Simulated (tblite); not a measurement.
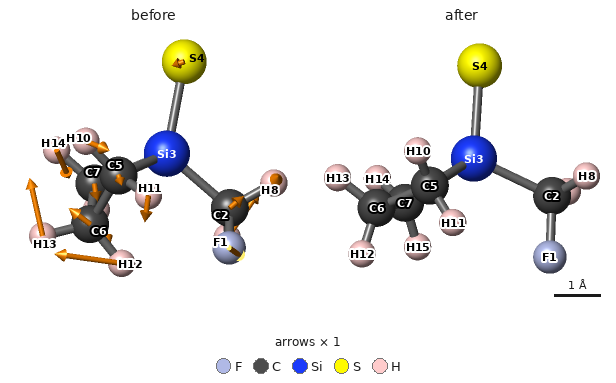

The structure of C$_{4}$H$_{8}$FSSi (multiplicity 2) before (left) and after (right) a relaxation, at one scale. The orange arrows give the displacements, at their true length.

A ball-and-stick model, seen at a tilt.

Theory: GFN2-xTB geometry optimisation, gas phase in tblite 0.8.0. 

Summarise the run.

Answer. An H atom moves most after the best rigid fit: 1.60 Å. Largest moves by element: H 1.60 Å, F 0.99 Å, C 0.61 Å, S 0.30 Å, Si 0.11 Å. Among the contacts that change: C–Si 1.834 → 1.925 Å, C–Si 1.852 → 1.931 Å, C–F 1.401 → 1.375 Å, C–H 1.118 → 1.092 Å. Bond angles that change, for instance: C–Si–S 119.1° → 109.8°, C–C–C 92.3° → 100.1°, H–C–H 116.1° → 108.8°. Among other motions, torsion angles change about C–Si by about 45°. The energy falls by 72.2 kJ/mol in 100 geometry steps.

Cost: the GFN2-xTB geometry optimisation behind this (15 atoms in its input) needed 0.83 s on one thread of Arm Neoverse V1, with a peak memory of 0.18 GiB. The host was shared with other jobs, which can slow a run.
